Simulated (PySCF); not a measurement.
## Excited-state calculation, with input and output: C3H10AlN

System: C3H10AlN.
Method: TDA BHandHLYP/def2-TZVP, vertical, IEF-PCM benzene (non-equilibrium linear response), core orbitals frozen in the response (PySCF 2.14.0).

The geometry comes from this level: GFN2-xTB. It belongs to a series of runs on one base structure; here: solvent benzene; BHandHLYP/def2-TZVP; 3 states, TDA.

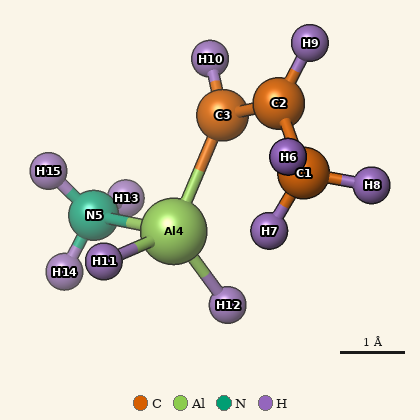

*The input geometry (ball-and-stick view, seen at a tilt; atoms are numbered from 1 in the order of the input). Sticks mark near contacts.*

Bond lengths as drawn: Al–C 1.99 Å, Al–H 1.57 Å, Al–N 2.06 Å, C–C 1.34 to 1.49 Å, C–H 1.09 to 1.10 Å and H–N 1.02 Å.

The input:
```
{"job": {"kind": "uv", "xc": "BHandHLYP", "basis": "def2-TZVP", "solvent": "benzene", "nstates": 3, "ntriplets": 2, "tda": true}, "charge": 0, "multiplicity": 1}
C     -2.283419    -0.561984     0.172139
C     -1.706955     0.794897    -0.056913
C     -0.388483     1.002271    -0.137734
Al     0.766944    -0.609069     0.066152
N      2.630317     0.234018    -0.140845
H     -2.929250    -0.857083    -0.655540
H     -1.464447    -1.284828     0.260534
H     -2.878061    -0.585469     1.085909
H     -2.442692     1.593513    -0.151854
H     -0.102962     2.046925    -0.310374
H      0.904669    -1.630760    -1.120042
H      1.011628    -1.224988     1.490907
H      2.814702     0.926372     0.580821
H      3.317542    -0.509977    -0.054882
H      2.746054     0.674152    -1.050190
```

The first line tells a small driver script what to run in PySCF; the rest is the geometry in Å.

Hardware: 1 CPU thread, shared host.

Launched with:
```bash
OMP_NUM_THREADS=1 python <driver script> task.json out
```

Log:
```
coarse grid: 12144 points
cycle   1  E = -417.4458530086  dE =  2.476e-01  |g| = 3.939e-01  |ddm| = 2.629e+00
cycle   2  E = -417.4697514563  dE = -2.390e-02  |g| = 2.939e-01  |ddm| = 5.408e-01
cycle   3  E = -417.4915277567  dE = -2.178e-02  |g| = 5.638e-02  |ddm| = 2.757e-01
cycle   4  E = -417.4922292112  dE = -7.015e-04  |g| = 2.673e-02  |ddm| = 4.874e-02
cycle   5  E = -417.4924010983  dE = -1.719e-04  |g| = 4.495e-03  |ddm| = 1.897e-02
cycle   6  E = -417.4924068392  dE = -5.741e-06  |g| = 9.547e-04  |ddm| = 4.704e-03
final grid: 110232 points
cycle   7  E = -417.4860621233  dE = -2.180e-05  |g| = 3.769e-03  |ddm| = 2.857e-02
cycle   8  E = -417.4860626664  dE = -5.431e-07  |g| = 3.465e-03  |ddm| = 4.693e-03
cycle   9  E = -417.4860652042  dE = -2.538e-06  |g| = 2.586e-04  |ddm| = 1.926e-03
cycle  10  E = -417.4860652153  dE = -1.111e-08  |g| = 1.773e-04  |ddm| = 2.872e-04
cycle  11  E = -417.4860652226  dE = -7.383e-09  |g| = 3.100e-05  |ddm| = 1.430e-04
cycle  12  E = -417.4860652229  dE = -2.535e-10  |g| = 1.148e-05  |ddm| = 2.880e-05
```

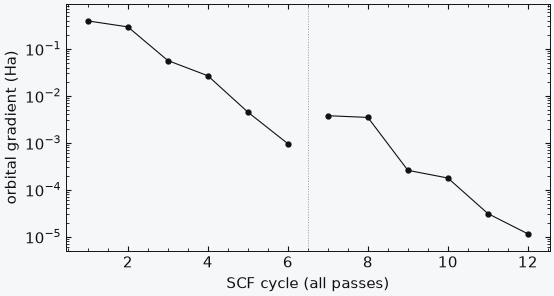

*Convergence of the self-consistent field: orbital gradient against the SCF cycle. The dotted line marks the change from a coarse to the final integration grid.*

The first 6 cycles use a coarse grid, the final grid takes over at cycle 7, and the field converges after 12 cycles in all.

```
converged SCF energy = -417.4860652229

Static polarisability (au): isotropic 82.575, principal 67.117 77.833 102.776

Singlet excitations
state   eV       nm        f      main configurations
  1   6.4493    192.2   0.00970   H-1->L+1 0.89
  2   6.5571    189.1   0.00505   H->L 0.84
  3   6.9197    179.2   0.56133   H->L+1 0.89

Triplet excitations (Tamm-Dancoff, eV): 4.1196 5.7389
```

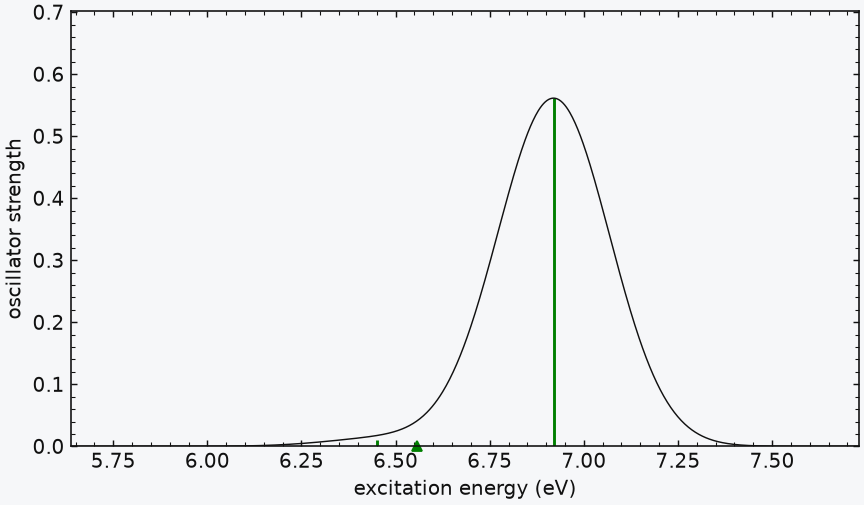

*Computed excitations as sticks (degenerate states added up, dark ones marked on the axis), with a Gaussian envelope of 0.35 eV full width at half maximum, scaled to the tallest.*

Of the 3 states the lowest lies at 6.45 eV (f = 0.010); the strongest line is at 6.92 eV, or 179 nm (f = 0.561).

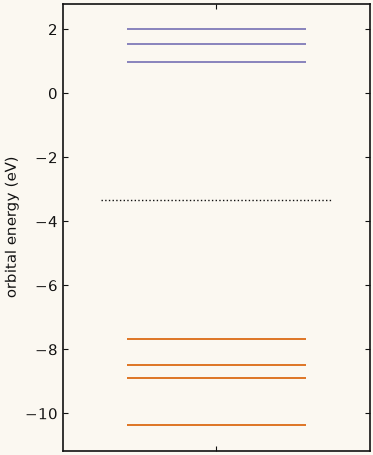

*Orbital energies near the frontier; the dotted line parts filled from empty levels, and levels within 0.02 eV of each other stand side by side.*

Highest filled −7.67 eV, lowest empty 0.97 eV, 8.64 eV apart.

Summary:

| quantity | value |
| --- | --- |
| outcome | converged |
| total energy | −417.486065 hartree |
| HOMO | −7.67 eV |
| LUMO | 0.97 eV |
| dipole moment | 5.00 D |
| mean polarisability | 82.58 a.u. |
| lowest singlet excitation | 6.45 eV |
| wall time | 26 s |
| peak memory | 0.94 GiB |

Settings chosen away from the usual ones: solvent benzene; BHandHLYP/def2-TZVP; 3 states, TDA.

Hardware used: one thread of Arm Neoverse V1. The machine was shared with other jobs.
